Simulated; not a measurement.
# Layer-resolved density of states of five layers of 1T-HfS₂

The density of states of five layers of 1T-HfS₂, projected onto the atoms of each layer (PBE-D3(BJ), 18 × 18 k-points in the plane). Symbols along the top name the layers, the dashed line is the valence edge. The brightest or darkest 1 % of values share one colour.

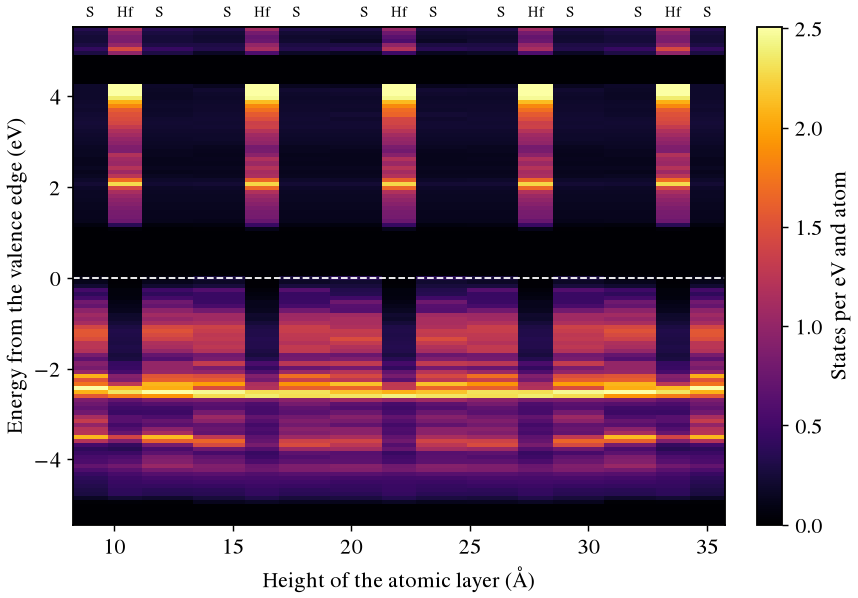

On this mesh of k-points the gap is 1.01 eV, and no layer has states in it. In the top 1 eV of the valence band ten of the S layers have the most states per atom (0.63 per eV), in the lowest 1 eV of the conduction band five of the Hf layers (0.80). Spin–orbit coupling is left out.

Values given without a source come from calculations.

The run (SCF, bands and DOS, PBE-D3(BJ), HfS2, 15 atoms, k-mesh 18×18×1, cutoff 420 eV) took 3.4 min on 4 threads of Arm Neoverse V1, shared host.
